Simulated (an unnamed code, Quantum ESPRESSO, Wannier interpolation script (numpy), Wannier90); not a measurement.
# 1T CrTe2 monolayer: intrinsic Hall effects, part 3 of 3

How large a transverse current does the Berry curvature of 1T CrTe2 monolayer drive, and how does it follow the filling?

Quantum ESPRESSO and Wannier90; PBE, plane waves, spinors with spin–orbit coupling; Wannier interpolation.

So far. Step 4 (SCF on spinors): The run ends ferromagnetic, in the typed pattern.

## 11. Berry-phase sums

Level of this step: Wannier interpolation of PBE plane-wave DFT on spinors with spin-orbit coupling, PseudoDojo norm-conserving fully relativistic potentials; rigid bands, intrinsic parts; majority spin along the axis (Wannier interpolation script (numpy)).

The Berry curvature peaks sharply where spin–orbit coupling splits states near the Fermi energy, so the sum is repeated on finer meshes, and a temperature smooths the occupation step.

A script takes Wannier90's subspace and gauge as they are, with no iterations of its own, and reads the exact spin matrices. Pairs of states closer than 0.02 eV are damped in the spin and orbital sums (the key broadening serves the optics alone). Meshes are rounded to multiples of the Wannier mesh, and the results are averaged over the point group, which imposes its zeros and equalities. The cell holds 16.2 Å along the normal, vacuum included. Logs give S/cm of that cell; tables and results give the sheet's conductance, and components with a current or field along the normal have no meaning. The axis is that of the majority spin, which the programs print as a positive magnetization.

Input file berry.in:

```
seed = w
model = wannier90
reduce_mesh = true
fermi_energy = 1.12428
temperature = 100
threads = 4
electrons = 18
moments = -0.000 -0.000 2.790  0.000 -0.000 -0.140  0.000 -0.000 -0.140
meshes = 52 52 1  108 108 1  164 164 1
outer_window = -11.2 19.29
frozen_window = -11.2 4.12
broadening = 0.05
plane = -0.5 -0.5 -0.0  1 0 0  0 1 0
plane_points = 61
node_window = 0.2
node_mesh = 14
```

Command:

```sh
> python berry.py berry.in
```

Log:

```text
Wannier interpolation of Berry-phase quantities

 bands 94, functions 28, k-points 16 (4 4 1), neighbours 8
 states in the outer window: 80 to 93; frozen: 23 to 25
 subspace: Omega_I = 35.5488 A^2 [...]; least singular value of the projections 3.76e-01; [...]; share on the trial orbitals 0.9478
 total spread 48.9406 A^2
   n      centre (A)                     spread (A^2)
   1    0.0000    0.0000    8.1000     2.3043
   2    0.0000    0.0000    8.1000     2.5194
   3    0.0000    0.0000    8.1000     0.7928
   4    0.0000    0.0000    8.1000     1.3298
   5    0.0000    0.0000    8.1000     0.7938
   6    0.0000    0.0000    8.1000     1.0507
[...]
sums are averaged over 12 operations of the point group (6 with time reversal)
 Fermi level of the model for 18 electrons at 100 K: 1.0946 eV (-30 meV from the typed one)
 model ready after 1 s

 anomalous Hall conductivity at the Fermi level (S/cm)
   mesh            T = 0: yz          zx          xy    |  T: yz          zx          xy       seconds   points summed
   52   52    1          0.0         0.0        56.1  |         0.0         0.0        51.9       1.2      2704
  108  108    1          0.0         0.0        54.8  |         0.0         0.0        53.3       0.6      1200
  164  164    1          0.0         0.0        51.0  |         0.0         0.0        52.1       1.4      2576
 mesh 52 52 1: spin Hall z:xy x:yz y:zx      32.9      -0.4      -5.9; orbital     317.5       5.8      67.2; Nernst   0.000   0.000   0.020
 mesh 108 108 1: spin Hall z:xy x:yz y:zx      33.3      -0.4      -6.0; orbital     316.3       5.9      67.8; Nernst   0.000   0.000   0.032
 mesh 164 164 1: spin Hall z:xy x:yz y:zx      32.8      -0.5      -6.1; orbital     316.4       5.7      67.7; Nernst   0.000   0.000   0.034
 largest part removed by the averaging on the shifted mesh 52 52 1 (noise of model and mesh): ahc 0, shc 14, ohc 3

 at the Fermi level, T = 100 K: states below 18.001, density of states 1.461 /eV a cell
 anomalous Nernst conductivity yz zx xy (A/(m K)):     0.000     0.000     0.034
 plasma energies xx yy zz (eV):    2.289    2.289    0.000
 spin moment of the model (muB):    0.000    0.000    2.521
 orbital moment about the atoms (muB):   0.0000   0.0000  -0.0156
 spin Hall conductivity ((hbar/e) S/cm); rows current, columns field
   x        36.5        0.0        0.0
             0.0      -36.5       -0.5
             0.0        6.1        0.0
   y         0.0      -36.5        0.5
           -36.5        0.0        0.0
            -6.1        0.0        0.0
   z         0.0       32.8        0.0
           -32.8        0.0        0.0
             0.0        0.0        0.0
 orbital (atom-centred) Hall conductivity ((hbar/e) S/cm); rows current, columns field
   x        93.0        0.0        0.0
             0.0      -93.0        5.7
             0.0      -67.7        0.0
   y         0.0      -93.0       -5.7
           -93.0        0.0        0.0
            67.7        0.0        0.0
   z         0.0      316.4        0.0
          -316.4        0.0        0.0
             0.0        0.0        0.0
[...]
curvature map on 61 x 61 points: largest |Omega| x y z (A^2)        0.8        0.9       37.0

 touching points of neighbouring bands within 0.2 eV: 0 found (0 s; the search isn't exhaustive)
    k (fractional)              lower band  E-EF (eV)  Chern number

 done after 6 s
```

The job ended after 6.6 s (4 threads of Arm Neoverse V1, shared host; peak memory 0.15 GiB; 16 s of CPU time).

Counting electrons on the dense mesh moves the Fermi energy by -30 meV from the typed one; the mesh and smearing of the self-consistent run and the miss of the model all enter. All sums of the script use the moved value.

The model follows the run's bands within 1.5 eV of the Fermi energy to 38 meV r.m.s. and 132 meV at worst, inside the 50 and 400 meV that were set as limits.

On the meshes from coarse to fine the Hall conductance at 100 K reads 0.217, 0.223 and 0.218 e²/h. The last step changes it by about 2 %, so at the Fermi energy the sum has settled for this model.

On the meshes from coarse to fine the spin Hall component z:xy at 100 K reads 0.138, 0.139 and 0.137 (hbar/e) e²/h. The last step changes it by about 2 %, so at the Fermi energy the sum has settled for this model.

T = 100 K, mesh [164, 164, 1]. Table of anomalous Hall conductivity, xy by shift of the Fermi energy, zero at the neutral filling:

```csv
shift of the Fermi energy (eV),"anomalous Hall conductivity, xy (e²/h)"
-1.50,0.115
-1.25,2.41
-1.00,-2.43
-0.75,-0.209
-0.50,0.249
-0.25,0.45
0.00,0.218
0.25,0.262
0.50,0.357
0.75,0.116
1.00,-0.45
1.25,-0.499
1.50,-1.01
```

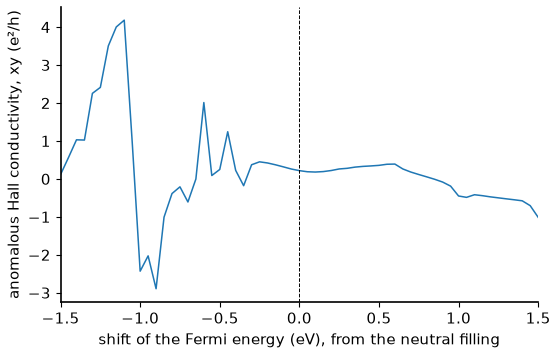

Anomalous Hall conductivity, xy, plotted against shift of the Fermi energy.

Bands and moments of 0 K. The anomalous Nernst conductivity, xy by T:

```csv
T (K),"anomalous Nernst conductivity, xy (nA/K)"
50,-0.002
100,0.055
150,0.099
200,0.134
300,0.193
400,0.241
500,0.274
```

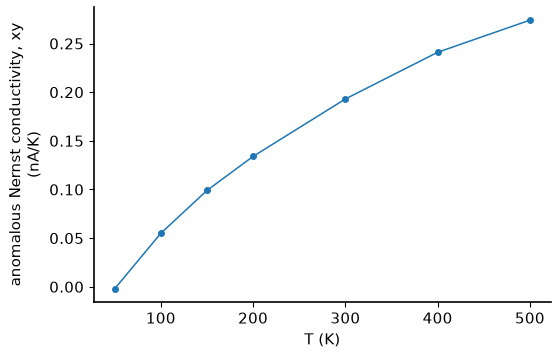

Anomalous Nernst conductivity, xy against T.

T = 100 K, mesh [164, 164, 1]. Spin Hall conductivity, z:xy against shift of the Fermi energy, zero at the neutral filling:

```csv
shift of the Fermi energy (eV),"spin Hall conductivity, z:xy ((hbar/e) e²/h)"
-1.50,0.228
-1.25,0.029
-1.00,0.935
-0.75,0.521
-0.50,0.095
-0.25,0.231
0.00,0.137
0.25,0.121
0.50,0.166
0.75,0.21
1.00,-0.002
1.25,-0.041
1.50,-0.233
```

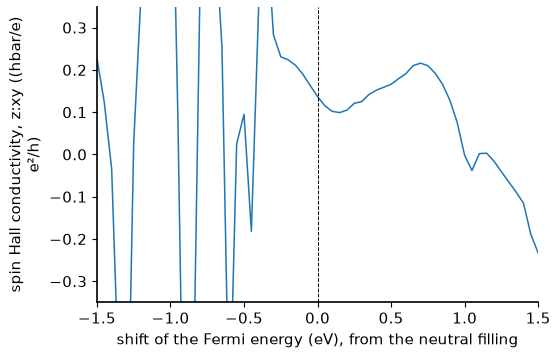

Spin Hall conductivity, z:xy against shift of the Fermi energy.

The orbital current is built from atom-centred L of all projected shells; its size, and at times its sign, hang on that choice and on the model.

T = 100 K, mesh [164, 164, 1]. The orbital Hall conductivity, z:xy by shift of the Fermi energy, zero at the neutral filling:

```csv
shift of the Fermi energy (eV),"orbital Hall conductivity, z:xy ((hbar/e) e²/h)"
-1.4,1.57
-1.2,1.09
-1.0,1.58
-0.8,3.81
-0.6,-1.75
-0.4,3.63
-0.2,1.85
0.0,1.32
0.2,0.916
0.4,0.514
0.6,0.0620
0.8,-0.293
1.0,-0.595
1.2,-0.969
1.4,-1.16
```

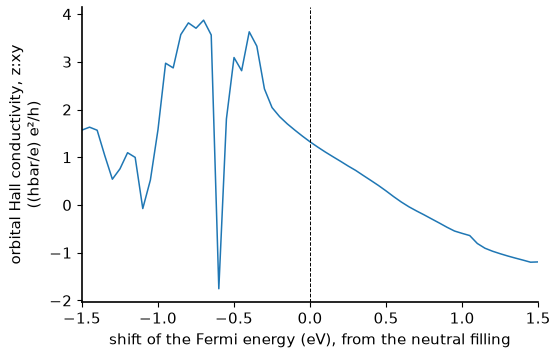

Orbital Hall conductivity, z:xy, plotted against shift of the Fermi energy.

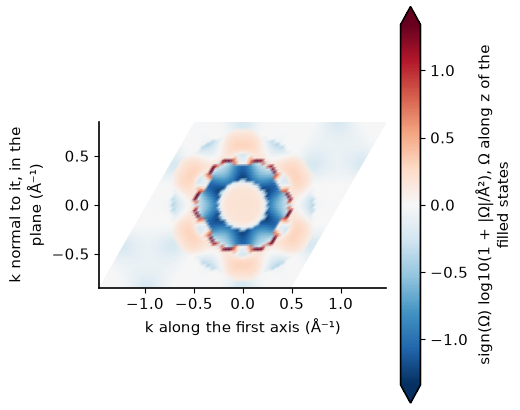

Sign(Ω) log10(1 + |Ω|/Å²), Ω along z of the filled states over k along [1.0, 0.0, 0.0] and k along [0.0, 1.0, 0.0].

## 12. Spin Hall conductivity by postw90

postw90 gives one component by its own formula, as a check of size and sign.

Input file w.win:

```
(the same file with)
berry = true
berry_task = shc
shc_method = qiao
berry_kmesh = 48 48 1
shc_alpha = 1
shc_beta = 2
shc_gamma = 3
kubo_adpt_smr = false
kubo_smr_fixed_en_width = 0.1
fermi_energy_min = 0.1243
fermi_energy_max = 2.1243
fermi_energy_step = 0.1
```

Command:

```sh
> OMP_NUM_THREADS=1 mpirun -n 4 postw90.x w > shc.out
```

Log:

```text
[excerpt: banners, tables of k-points and intermediate centres left out]
                                    SYSTEM
                                    ------
                              Lattice Vectors (Ang)
                    a_1     3.712136   0.000000  -0.000000
                    a_2    -1.856068   3.214804  -0.000000
                    a_3    -0.000000  -0.000000  16.200000
                   Unit Cell Volume:     193.32742  (Ang^3)
                        Reciprocal-Space Vectors (Ang^-1)
                    b_1     1.692606   0.977227   0.000000
                    b_2     0.000000   1.954453   0.000000
                    b_3     0.000000   0.000000   0.387851
 *----------------------------------------------------------------------------*
 |   Site       Fractional Coordinate          Cartesian Coordinate (Ang)     |
 +----------------------------------------------------------------------------+
 | cr   1   0.00000   0.00000   0.50000   |    0.00000   0.00000   8.10000    |
 | te   1   0.33333   0.66667   0.60156   |   -0.00000   2.14320   9.74525    |
 | te   2   0.66667   0.33333   0.39844   |    1.85607   1.07160   6.45475    |
 *----------------------------------------------------------------------------*
 *-------------------------------- POSTW90 -----------------------------------*
 |  Number of Wannier Functions               :                28             |
 |  Number of electrons per state             :                 1             |
 |  Scissor shift applied to conduction bands :             0.000             |
 |  Number of valence bands                   :       not defined             |
 |  Fermi energy     :      21 steps from    0.124 to    2.124 eV             |
 |  Output verbosity (1=low, 5=high)          :                 1             |
[... cut ...]
 | Completeness relation is fully satisfied [Eq. (B1), PRB 56, 12847 (1997)]  |
 +----------------------------------------------------------------------------+
 |                  b_k Vectors (Ang^-1) and Weights (Ang^2)                  |
 |                  ----------------------------------------                  |
 |            No.         b_k(x)      b_k(y)      b_k(z)        w_b           |
 |            ---        --------------------------------     --------        |
 +----------------------------------------------------------------------------+
 |                           b_k Directions (Ang^-1)                          |
 |                           -----------------------                          |
 |            No.           x           y           z                         |
 |            ---        --------------------------------                     |
 +----------------------------------------------------------------------------+
 Reading restart information from file w.chk :
 written on   at 20:57:54 ... done
 Reading overlaps from w.mmn in get_AA_R
 Computed and read Wannier centres different. This can happen for guiding_centres=T
 Reading spin matrices from w.spn in get_SS_R : Created
 Reading spin matrices from w.spn in get_SHC_R : Created
 Reading overlaps from w.mmn in get_SHC_R
 Properties calculated in module  b e r r y
   * Spin Hall Conductivity
     Qiao's SHC (Phys.Rev.B 98.214402)
     Fermi energy scan
 Calculation started
 Interpolation grid: 48 48 1
 Using fixed smearing
       fixed smearing width    0.100 eV
 Output data files related to Spin Hall conductivity:
   * w-shc-fermiscan.dat
 All done: postw90 exiting
```

T = 0 K, mesh [48, 48, 1]. Table of spin Hall conductivity, z:xy by shift of the Fermi energy, zero at the Fermi energy typed for the model:

```csv
shift of the Fermi energy (eV),"spin Hall conductivity, z:xy ((hbar/e) e²/h)"
-1.000,0.636
-0.900,-0.202
-0.800,0.347
-0.700,0.311
-0.600,-0.054
-0.500,0.147
-0.400,0.328
-0.300,0.195
-0.200,0.181
-0.100,0.163
0.000,0.176
0.100,0.167
0.200,0.194
0.300,0.212
0.400,0.215
0.500,0.256
0.600,0.257
0.700,0.228
0.800,0.192
0.900,0.148
1.000,0.051
```

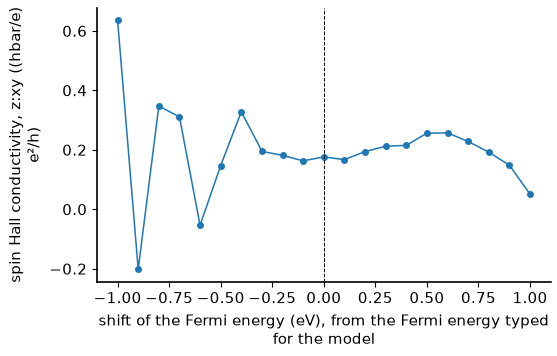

Spin Hall conductivity, z:xy, plotted against shift of the Fermi energy.

The scan is centred on the Fermi energy typed for the model. At zero temperature and on this coarse mesh it is a rough check: at zero shift it gives 0.176 against 0.137 from the script's dense sum, whose Fermi energy is moved by -30 meV.

## 13. By hand

The log gives 52.1 S/cm for a cell 16.20 Å high. A sheet's conductance is that value times the height: 52.1 S/cm × 16.20×10⁻⁸ cm = 0.844×10⁻⁵ S. One quantum is e²/h = 3.874×10⁻⁵ S, so the sheet carries 0.218 e²/h, whatever the vacuum.

## 14. Summary of results

* state: ferromagnetic
* anomalous Hall conductivity at 100 K, σ_xy: 0.218 e²/h
* anomalous Nernst conductivity at 100 K, α_xy: 0.055 nA/K
* spin Hall conductivity z:xy (spin:current,field) at 100 K: 0.137 (hbar/e) e²/h
* Wannier functions: 28, miss along the path 38 meV r.m.s. near the Fermi energy

At 100 K the intrinsic Hall conductivity of the sheet is 0.218 e²/h. The spin Hall conductivity z:xy is 0.137 (hbar/e) e²/h. A shift of the Fermi energy by ±0.1 eV moves the largest component between 0.181 and 0.317 e²/h, so doping, disorder or another functional can change it much. The curvature on the map reaches about 37 Å². In the results only the spin Hall component with the spin along the moments is given; where spin–orbit splittings are small, it also hangs on the damping of close pairs (0.02 eV here). Only the intrinsic part is computed; wherever there are carriers, scattering adds side-jump and skew parts of either sign. The typed magnetic state was kept; it was not shown to be the lowest, and a real sample may order otherwise.

[Logs and program files are shortened in this print: banners, set-up blocks, solver, clock and traceback lines can be left out without a mark of their own.]

[Logs are printed without paths, hosts, clocks, repeated set-up lines and the standing remarks that a program may print on its own settings, such as how far it seeks lower states.]

[Hosts, paths, dates, database ids (printed as entryN), source tags and the programs' standing remarks are cut or masked in the printed files.]

[Where a cell is said to come from a database of computed structures, the database is the Materials Project.]

[Lattice constants of own cells that a recipe calls measured were typed without a cited source.]

[This study's Quantum ESPRESSO runs used version 7.5.]
